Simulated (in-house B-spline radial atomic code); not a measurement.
The Pu¹⁰⁺ ion in the configuration [Xe] 4f14 5d10 5f2 6s2 6p2 (high spin). All numbers are computed, not measured: scalar-relativistic (spin-free one-electron X2C) RPBE, spin-polarised, spherical fractional occupations, Fermi nucleus, basis-set limit (an in-house B-spline radial code). Radial functions and radii carry no picture-change correction.

```
Z = 94
electrons = 84.0
configuration = [Xe] 4f14 5d10 5f2 6s2 6p2
hamiltonian = x2c
method = rpbe,pbe
spin_polarised = True
nucleus = fermi
rms_radius = 5.8948
mass_number = 244
atomic_mass = 244.064204401
speed_of_light = 137.035999084
```

Wanted: the number of electrons inside radius r (solid) and the radial density 4πr²ρ (dashed).

The count levels off at 84 electrons. Half of them lie within 0.299 bohr, 90 % within 0.962 bohr and 99 % within 1.76 bohr. The radial density has minima at 0.016, 0.072 and 0.20 bohr, where the count stands at 2.0, 10.9 and 30.2; these part the shells that the density resolves.

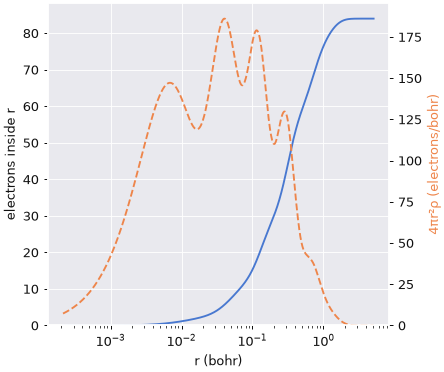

The run behind this took 0.33 s of wall time on one thread (processor not recorded).
